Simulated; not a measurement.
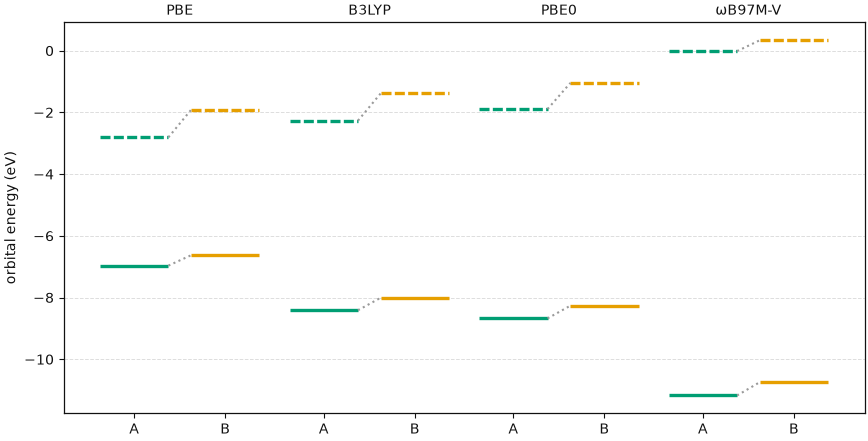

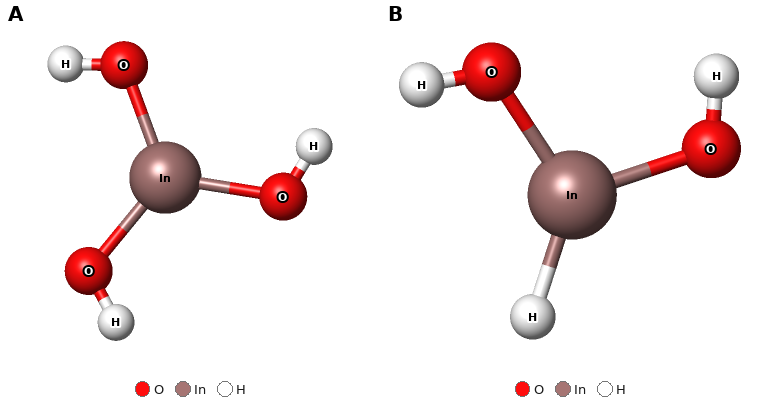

One change: A, InH₃O₃ (SMILES [OH][In]([OH])[OH]), becomes B, InH₃O₂ (SMILES [OH][InH][OH]). OH on In is replaced by H. HOMO (solid) and LUMO (dashed) computed in def2-TZVPP at PBE0-D4/def2-TZVP geometries, both minima by their frequencies, gas phase. Empty levels above zero depend strongly on the basis.

> What does the change do to HOMO and LUMO?

PBE: the HOMO rises by 0.34 eV, the LUMO rises by 0.90 eV, and the separation goes from 4.16 to 4.72 eV. B3LYP: the HOMO rises by 0.41 eV, the LUMO rises by 0.89 eV, and the separation goes from 6.14 to 6.62 eV. PBE0: the HOMO rises by 0.41 eV, the LUMO rises by 0.84 eV, and the separation goes from 6.78 to 7.22 eV. ωB97M-V: the HOMO rises by 0.43 eV, the LUMO rises by 0.35 eV, and the separation goes from 11.16 to 11.08 eV.

> Do the functionals agree on the effect?

They agree on the direction for both levels; the HOMO shift lies between 0.34 and 0.43 eV and the LUMO shift between 0.35 and 0.90 eV, while the separations themselves differ by up to 7.0 eV between functionals.

Note: core potentials past krypton; spin-orbit coupling is left out, and with In it can shift these values.
